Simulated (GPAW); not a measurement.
# Property calculation of CH5B (part 1 of 3)

- system: CH5B
- method: RPBE/dzp, RKS, scalar-relativistic datasets (GPAW 26.7.0)

The geometry comes from this level: UFF from SMILES. Figures and captions count atoms from 1; the log counts them from 0 in places.

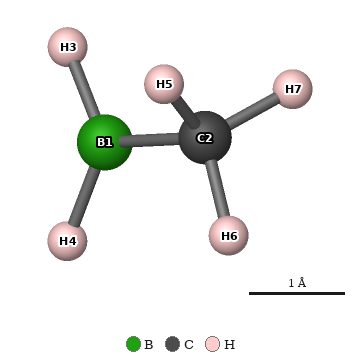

*The input geometry (ball-and-stick view, seen at an oblique angle; atoms are numbered from 1 in the order of the input).*

Bond lengths as drawn: B–C 1.59 Å, B–H 1.18 Å and C–H 1.11 Å.

The input (mol_sp.py)
```python
from ase import Atoms
from ase.io import write
from gpaw import GPAW
from gpaw.external import static_polarizability
from rdkit import Chem
from rdkit.Chem import AllChem

rd = Chem.AddHs(Chem.MolFromSmiles('BC'))
AllChem.EmbedMolecule(rd, randomSeed=976)
AllChem.UFFOptimizeMolecule(rd)
molecule = Atoms([a.GetSymbol() for a in rd.GetAtoms()], positions=rd.GetConformer().GetPositions())
write('start.xyz', molecule)
molecule.center(vacuum=3.0)

calculator = GPAW(mode='lcao',
                  basis='dzp',
                  h=0.18,
                  xc='RPBE',
                  convergence={'density': 1e-06},
                  maxiter=100,
                  symmetry='off',
                  legacy_gpaw=True,
                  txt='mol.txt')
molecule.calc = calculator

energy = molecule.get_potential_energy()
print(f'Energy: {energy:.5f} eV')

alpha = static_polarizability(molecule)
print('Polarizability tensor (e Ang^2 / V):')
print(alpha.round(4))
```

Hardware: 1 thread of Arm Neoverse N1, 98 GiB of memory available, shared host.

Launch command:
```bash
python3 mol_sp.py
```

The program's output
```
Energy: -31.26116 eV

  ___ ___ ___ _ _ _
 |   |   |_  | | | |
 | | | | | . | | | |
 |__ |  _|___|_____|  26.7.0
 |___|_|

units:  Angstrom and eV
cores:  1
OpenMP: False

Versions:
  Python: 3.12.14
  ASE:    3.29.0
  Numpy:  2.5.5
  Scipy:  1.18.1
  Libxc:  7.0.0

        _gpaw.cpython-312-aarch64-linux-gnu.so

Input parameters:
  basis: dzp
  convergence: {density: 1e-06}
  external: {direction: [np.float64(1.0), np.float64(0.0), np.float64(0.0)],
             name: ConstantElectricField,
             strength: 0.01}
  h: 0.18
  maxiter: 100
  mode: lcao
  symmetry: off
  xc: RPBE

System changes: positions, numbers, cell, pbc, initial_charges, initial_magmoms

Initialize ...

species:
  B:
    name:    Boron
    Z:       5.0
    valence: 3
    core:    2
    charge:  0.0  # [|e|]
    file:    B.RPBE.gz
    compensation charges:
      type: gauss
      rc: 0.20  # [Å]
      lmax: 2
    cutoffs:
      filter: 1.14  # [Å]
      core: 1.38  # [Å]
    projectors
    | kind |    occ | energy [eV] | rcut [Å] |
    |------|--------|-------------|----------|
    |   2s |  2.000 |      -9.489 |    0.635 |
    |   2p |  1.000 |      -3.587 |    0.635 |
    |    s |        |      17.723 |    0.635 |
    |    p |        |      23.625 |    0.635 |
    |    d |        |       0.000 |    0.635 |

    LCAO basis set for B:
      Name: dzp
      File: B.dzp.basis.gz
      Number of radial functions: 5
      Number of spherical harmonics: 13
        l=0, rc=6.6719 Bohr: 2s-sz confined orbital
        l=1, rc=8.2188 Bohr: 2p-sz confined orbital
        l=0, rc=3.7500 Bohr: 2s-dz split-valence wave
        l=1, rc=4.6094 Bohr: 2p-dz split-valence wave
        l=2, rc=8.2188 Bohr: d-type Gaussian polarization
      Number of RI-basis functions 0

  C:
    name:    Carbon
    Z:       6.0
    valence: 4
    core:    2
    charge:  0.0  # [|e|]
    file:    C.RPBE.gz
    compensation charges:
      type: gauss
      rc: 0.20  # [Å]
      lmax: 2
    cutoffs:
      filter: 1.14  # [Å]
      core: 1.14  # [Å]
    projectors
    | kind |    occ | energy [eV] | rcut [Å] |
    |------|--------|-------------|----------|
    |   2s |  2.000 |     -13.815 |    0.635 |
    |   2p |  2.000 |      -5.254 |    0.635 |
    |    s |        |      13.396 |    0.635 |
    |    p |        |      21.957 |    0.635 |
    |    d |        |       0.000 |    0.635 |

    LCAO basis set for C:
      Name: dzp
      File: C.dzp.basis.gz
      Number of radial functions: 5
      Number of spherical harmonics: 13
        l=0, rc=5.5469 Bohr: 2s-sz confined orbital
        l=1, rc=6.6719 Bohr: 2p-sz confined orbital
        l=0, rc=3.0312 Bohr: 2s-dz split-valence wave
        l=1, rc=3.7500 Bohr: 2p-dz split-valence wave
        l=2, rc=6.6719 Bohr: d-type Gaussian polarization
      Number of RI-basis functions 0

  H:
    name:    Hydrogen
    Z:       1.0
    valence: 1
    core:    0
    charge:  0.0  # [|e|]
    file:    H.RPBE.gz
    compensation charges:
      type: gauss
      rc: 0.15  # [Å]
      lmax: 2
    cutoffs:
      filter: 0.85  # [Å]
      core: 0.53  # [Å]
    projectors
    | kind |    occ | energy [eV] | rcut [Å] |
    |------|--------|-------------|----------|
    |   1s |  1.000 |      -6.572 |    0.476 |
    |    s |        |      20.639 |    0.476 |
    |    p |        |       0.000 |    0.476 |

    LCAO basis set for H:
      Name: dzp
      File: H.dzp.basis.gz
      Number of radial functions: 3
      Number of spherical harmonics: 5
        l=0, rc=6.4219 Bohr: 1s-sz confined orbital
        l=0, rc=3.6094 Bohr: 1s-dz split-valence wave
        l=1, rc=6.4219 Bohr: p-type Gaussian polarization
      Number of RI-basis functions 0

Reference energy: -1763.672787  # eV

Spin-paired calculation

Convergence criteria:
 Maximum [total energy] change in last 3 cyles: 0.0005 eV / valence electron
 Maximum integral of absolute [dens]ity change: 1e-06 electrons / valence electron
 Maximum integral of absolute [eigenst]ate change: 4e-08 eV^2 / valence electron
 Maximum number of scf [iter]ations: 100
 (Square brackets indicate name in SCF output, whereas a 'c' in
 the SCF output indicates the quantity has converged.)

Symmetries present (total): 1

  ( 1  0  0)
  ( 0  1  0)
  ( 0  0  1)

1 k-point (Gamma)
1 k-point in the irreducible part of the Brillouin zone
       k-points in crystal coordinates                weights
   0:     0.00000000    0.00000000    0.00000000          1/1

Wave functions: LCAO
  Diagonalizer: Serial LAPACK
  Atomic Correction: dense with blas
  Data-type: float

Occupation numbers: # Zero width

Eigensolver
   LCAO using direct dense diagonalizer

Densities:
  Coarse grid: 48*48*44 grid
  Fine grid: 96*96*88 grid
  Total Charge: 0.000000

Density mixing:
  Method: separate
  Backend: msr1
  Linear mixing parameter: 0.05
  old densities: 10
  Width of damping distribution: 1.1
  Damping of long wavelength oscillations: 1  # (no daming)

Hamiltonian:
  XC and Coulomb potentials evaluated on a 96*96*88 grid
  Using the RPBE Exchange-Correlation functional
  External potential:
    Constant electric field: (0.010, 0.000, 0.000) V/Ang
  Interpolation: tri-quintic (5. degree polynomial)
  Poisson solver: FastPoissonSolver using
    Stencil: 6*3+1=19 point O(h^6) finite-difference Laplacian
    FFT axes: []
    FST axes: [np.int64(2), np.int64(0), np.int64(1)]

XC parameters: RPBE with 2 nearest neighbor stencil

Memory estimate:
  Process memory now: 340.41 MiB
  Calculator: 61.79 MiB
    Density: 37.42 MiB
      Arrays: 19.42 MiB
      Localized functions: 3.50 MiB
      Mixer: 14.49 MiB
    Hamiltonian: 12.98 MiB
      Arrays: 12.71 MiB
      XC: 0.00 MiB
      Poisson: 0.00 MiB
      vbar: 0.27 MiB
    Wavefunctions: 11.39 MiB
      C [qnM]: 0.00 MiB
      S, T [2 x qmm]: 0.04 MiB
      P [aqMi]: 0.00 MiB
      BasisFunctions: 11.34 MiB
      Eigensolver: 0.00 MiB

Total number of cores used: 1

Number of atoms: 7
Number of atomic orbitals: 51
Number of bands in calculation: 12
Number of valence electrons: 12
Bands to converge: occupied

... initialized

Initializing position-dependent things.

Density initialized from atomic densities
      .---------------------.
     /|                     |
    / |                     |
   /  |                     |
  /   |                     |
 *    |                     |
 |    |     H               |
 |    |     C   B H         |
 |    |    H      H         |
 |    |    H                |
 |    .---------------------.
 |   /                     /
 |  /                     /
 | /                     /
 |/                     /
 *---------------------*

Atomic positions and initial magnetic moments

Positions:
   0 B      5.036105    4.260164    3.878540    ( 0.0000,  0.0000,  0.0000)
   1 C      3.468263    4.047165    3.984022    ( 0.0000,  0.0000,  0.0000)
   2 H      5.469186    5.315829    3.572949    ( 0.0000,  0.0000,  0.0000)
   3 H      5.773937    3.365611    4.104788    ( 0.0000,  0.0000,  0.0000)
   4 H      3.000000    4.255127    3.000000    ( 0.0000,  0.0000,  0.0000)
   5 H      3.252501    3.000000    4.280819    ( 0.0000,  0.0000,  0.0000)
   6 H      3.051647    4.738985    4.744703    ( 0.0000,  0.0000,  0.0000)

Unit cell:
           periodic     x           y           z      points  spacing
  1. axis:    no     8.773937    0.000000    0.000000    48     0.1828
  2. axis:    no     0.000000    8.315829    0.000000    48     0.1732
  3. axis:    no     0.000000    0.000000    7.744703    44     0.1760

  Lengths:   8.773937   8.315829   7.744703
  Angles:   90.000000  90.000000  90.000000

Effective grid spacing dv^(1/3) = 0.1773

iter:   1 00:00:02   -33.360002        c
iter:   2 00:00:02   -33.015212        c -0.57
iter:   3 00:00:03   -31.284889        c -0.61
iter:   4 00:00:03   -31.258879        c -1.34
iter:   5 00:00:04   -31.259853        c -1.98
iter:   6 00:00:04   -31.259848c       c -2.36
iter:   7 00:00:05   -31.259822c       c -3.09
iter:   8 00:00:05   -31.259821c       c -3.75
iter:   9 00:00:06   -31.259821c       c -4.13
iter:  10 00:00:07   -31.259821c       c -4.75
iter:  11 00:00:07   -31.259821c       c -5.53
iter:  12 00:00:08   -31.259821c       c -6.06c

Converged after 12 iterations.

Dipole moment: (-0.132545, -0.006152, 0.005651) |e|*Ang

Energy contributions relative to reference atoms: (reference = -1763.672787)

Kinetic:        +25.400523
Potential:      -29.237086
External:        +0.001325
XC:             -27.490024
Entropy (-ST):   +0.000000
Local:           +0.065441
SIC:             +0.000000
--------------------------
Free energy:    -31.259821
Extrapolated:   -31.259821

 Band  Eigenvalues  Occupancy
    0    -17.20508    2.00000
    1    -11.73174    2.00000
    2     -9.97721    2.00000
    3     -9.84946    2.00000
    4     -7.76503    2.00000
    5     -7.62006    2.00000
    6     -2.19275    0.00000
    7      2.15423    0.00000
    8      3.18417    0.00000
    9      3.57667    0.00000
   10      4.01723    0.00000
   11      5.26608    0.00000

Fermi level: -4.90641

Gap: 5.427 eV
Transition (v -> c):
  (s=0, k=0, n=5, [0.00, 0.00, 0.00]) -> (s=0, k=0, n=6, [0.00, 0.00, 0.00])
No difference between direct/indirect transitions

  ___ ___ ___ _ _ _
 |   |   |_  | | | |
 | | | | | . | | | |
 |__ |  _|___|_____|  26.7.0
 |___|_|

units:  Angstrom and eV
cores:  1
OpenMP: False

Versions:
  Python: 3.12.14
  ASE:    3.29.0
  Numpy:  2.5.5
  Scipy:  1.18.1
  Libxc:  7.0.0

        _gpaw.cpython-312-aarch64-linux-gnu.so

Input parameters:
  basis: dzp
  convergence: {density: 1e-06}
  external: {direction: [np.float64(0.0), np.float64(1.0), np.float64(0.0)],
             name: ConstantElectricField,
             strength: 0.01}
  h: 0.18
  maxiter: 100
  mode: lcao
  symmetry: off
  xc: RPBE

Timing:                              incl.     excl.
-----------------------------------------------------------
Basic WFS set positions:             0.000     0.000   0.0% |
Basis functions set positions:       0.022     0.022   0.3% |
LCAO WFS Initialize:                 0.635     0.021   0.3% |
 Hamiltonian:                        0.614     0.214   2.8% ||
  Atomic:                            0.092     0.001   0.0% |
   XC Correction:                    0.091     0.091   1.2% |
  Calculate atomic Hamiltonians:     0.003     0.003   0.0% |
  Communicate:                       0.000     0.000   0.0% |
  Hartree integrate/restrict:        0.012     0.012   0.2% |
  Initialize Hamiltonian:            0.000     0.000   0.0% |
  Poisson:                           0.106     0.008   0.1% |
   Communicate from 1D:              0.011     0.011   0.1% |
   Communicate from 2D:              0.010     0.010   0.1% |
   Communicate to 1D:                0.014     0.014   0.2% |
   Communicate to 2D:                0.011     0.011   0.1% |
   FFT 1D:                           0.016     0.016   0.2% |
   FFT 2D:                           0.037     0.037   0.5% |
  XC 3D grid:                        0.184     0.184   2.4% ||
  vbar:                              0.004     0.004   0.0% |
P tci:                               0.009     0.009   0.1% |
SCF-cycle:                           5.983     0.005   0.1% |
 Density:                            0.989     0.000   0.0% |
  Atomic density matrices:           0.007     0.007   0.1% |
  Mix:                               0.377     0.377   4.9% |-|
  Multipole moments:                 0.002     0.002   0.0% |
  Normalize:                         0.002     0.002   0.0% |
  Pseudo density:                    0.601     0.002   0.0% |
   Calculate density matrix:         0.001     0.001   0.0% |
   Construct density:                0.598     0.598   7.8% |--|
   Symmetrize density:               0.000     0.000   0.0% |
 Hamiltonian:                        4.152     0.028   0.4% |
  Atomic:                            1.006     0.009   0.1% |
   XC Correction:                    0.997     0.997  13.0% |----|
  Calculate atomic Hamiltonians:     0.027     0.027   0.3% |
  Communicate:                       0.000     0.000   0.0% |
  Hartree integrate/restrict:        0.080     0.080   1.0% |
  Poisson:                           1.054     0.036   0.5% |
   Communicate from 1D:              0.116     0.116   1.5% ||
   Communicate from 2D:              0.103     0.103   1.3% ||
   Communicate to 1D:                0.144     0.144   1.9% ||
   Communicate to 2D:                0.117     0.117   1.5% ||
   FFT 1D:                           0.160     0.160   2.1% ||
   FFT 2D:                           0.378     0.378   4.9% |-|
  XC 3D grid:                        1.934     1.934  25.1% |---------|
  vbar:                              0.023     0.023   0.3% |
 LCAO eigensolver:                   0.837     0.001   0.0% |
  Calculate projections:             0.001     0.001   0.0% |
  DenseAtomicCorrection:             0.003     0.003   0.0% |
  Distribute overlap matrix:         0.000     0.000   0.0% |
  Orbital Layouts:                   0.009     0.009   0.1% |
  Potential matrix:                  0.824     0.824  10.7% |---|
ST tci:                              0.002     0.002   0.0% |
Set symmetry:                        0.000     0.000   0.0% |
TCI: Evaluate splines:               0.302     0.302   3.9% |-|
mktci:                               0.002     0.002   0.0% |
Other:                               0.744     0.744   9.7% |---|
-----------------------------------------------------------
Total:                                         7.699 100.0%

Memory usage: 399.12 MiB
System changes: positions, numbers, cell, pbc, initial_charges, initial_magmoms

Initialize ...

species:
  B:
    name:    Boron
    Z:       5.0
    valence: 3
    core:    2
    charge:  0.0  # [|e|]
    file:    B.RPBE.gz
    compensation charges:
      type: gauss
      rc: 0.20  # [Å]
      lmax: 2
    cutoffs:
      filter: 1.14  # [Å]
      core: 1.38  # [Å]
    projectors
    | kind |    occ | energy [eV] | rcut [Å] |
    |------|--------|-------------|----------|
    |   2s |  2.000 |      -9.489 |    0.635 |
    |   2p |  1.000 |      -3.587 |    0.635 |
    |    s |        |      17.723 |    0.635 |
    |    p |        |      23.625 |    0.635 |
    |    d |        |       0.000 |    0.635 |

    LCAO basis set for B:
      Name: dzp
      File: B.dzp.basis.gz
      Number of radial functions: 5
      Number of spherical harmonics: 13
        l=0, rc=6.6719 Bohr: 2s-sz confined orbital
        l=1, rc=8.2188 Bohr: 2p-sz confined orbital
        l=0, rc=3.7500 Bohr: 2s-dz split-valence wave
        l=1, rc=4.6094 Bohr: 2p-dz split-valence wave
        l=2, rc=8.2188 Bohr: d-type Gaussian polarization
      Number of RI-basis functions 0

  C:
    name:    Carbon
    Z:       6.0
    valence: 4
    core:    2
    charge:  0.0  # [|e|]
    file:    C.RPBE.gz
    compensation charges:
      type: gauss
      rc: 0.20  # [Å]
      lmax: 2
    cutoffs:
      filter: 1.14  # [Å]
      core: 1.14  # [Å]
    projectors
    | kind |    occ | energy [eV] | rcut [Å] |
    |------|--------|-------------|----------|
    |   2s |  2.000 |     -13.815 |    0.635 |
    |   2p |  2.000 |      -5.254 |    0.635 |
    |    s |        |      13.396 |    0.635 |
    |    p |        |      21.957 |    0.635 |
    |    d |        |       0.000 |    0.635 |

    LCAO basis set for C:
      Name: dzp
      File: C.dzp.basis.gz
      Number of radial functions: 5
      Number of spherical harmonics: 13
        l=0, rc=5.5469 Bohr: 2s-sz confined orbital
        l=1, rc=6.6719 Bohr: 2p-sz confined orbital
        l=0, rc=3.0312 Bohr: 2s-dz split-valence wave
        l=1, rc=3.7500 Bohr: 2p-dz split-valence wave
        l=2, rc=6.6719 Bohr: d-type Gaussian polarization
      Number of RI-basis functions 0

  H:
    name:    Hydrogen
    Z:       1.0
    valence: 1
    core:    0
    charge:  0.0  # [|e|]
    file:    H.RPBE.gz
    compensation charges:
      type: gauss
      rc: 0.15  # [Å]
      lmax: 2
    cutoffs:
      filter: 0.85  # [Å]
      core: 0.53  # [Å]
    projectors
    | kind |    occ | energy [eV] | rcut [Å] |
    |------|--------|-------------|----------|
    |   1s |  1.000 |      -6.572 |    0.476 |
    |    s |        |      20.639 |    0.476 |
    |    p |        |       0.000 |    0.476 |

    LCAO basis set for H:
      Name: dzp
      File: H.dzp.basis.gz
      Number of radial functions: 3
      Number of spherical harmonics: 5
        l=0, rc=6.4219 Bohr: 1s-sz confined orbital
        l=0, rc=3.6094 Bohr: 1s-dz split-valence wave
        l=1, rc=6.4219 Bohr: p-type Gaussian polarization
      Number of RI-basis functions 0

Reference energy: -1763.672787  # eV

Spin-paired calculation

Convergence criteria:
 Maximum [total energy] change in last 3 cyles: 0.0005 eV / valence electron
 Maximum integral of absolute [dens]ity change: 1e-06 electrons / valence electron
 Maximum integral of absolute [eigenst]ate change: 4e-08 eV^2 / valence electron
 Maximum number of scf [iter]ations: 100
 (Square brackets indicate name in SCF output, whereas a 'c' in
 the SCF output indicates the quantity has converged.)

Symmetries present (total): 1

  ( 1  0  0)
  ( 0  1  0)
  ( 0  0  1)

1 k-point (Gamma)
1 k-point in the irreducible part of the Brillouin zone
       k-points in crystal coordinates                weights
   0:     0.00000000    0.00000000    0.00000000          1/1

Wave functions: LCAO
  Diagonalizer: Serial LAPACK
  Atomic Correction: dense with blas
  Data-type: float

Occupation numbers: # Zero width

Eigensolver
   LCAO using direct dense diagonalizer

Densities:
  Coarse grid: 48*48*44 grid
  Fine grid: 96*96*88 grid
  Total Charge: 0.000000

Density mixing:
  Method: separate
  Backend: msr1
  Linear mixing parameter: 0.05
  old densities: 10
  Width of damping distribution: 1.1
  Damping of long wavelength oscillations: 1  # (no daming)

Hamiltonian:
  XC and Coulomb potentials evaluated on a 96*96*88 grid
  Using the RPBE Exchange-Correlation functional
  External potential:
    Constant electric field: (0.000, 0.010, 0.000) V/Ang
  Interpolation: tri-quintic (5. degree polynomial)
  Poisson solver: FastPoissonSolver using
    Stencil: 6*3+1=19 point O(h^6) finite-difference Laplacian
    FFT axes: []
    FST axes: [np.int64(2), np.int64(0), np.int64(1)]

XC parameters: RPBE with 2 nearest neighbor stencil
```

The GPAW run behind this (7 atoms in its input) took 32 s of wall time on one thread of Arm Neoverse N1. The machine was shared, so the time is rough.
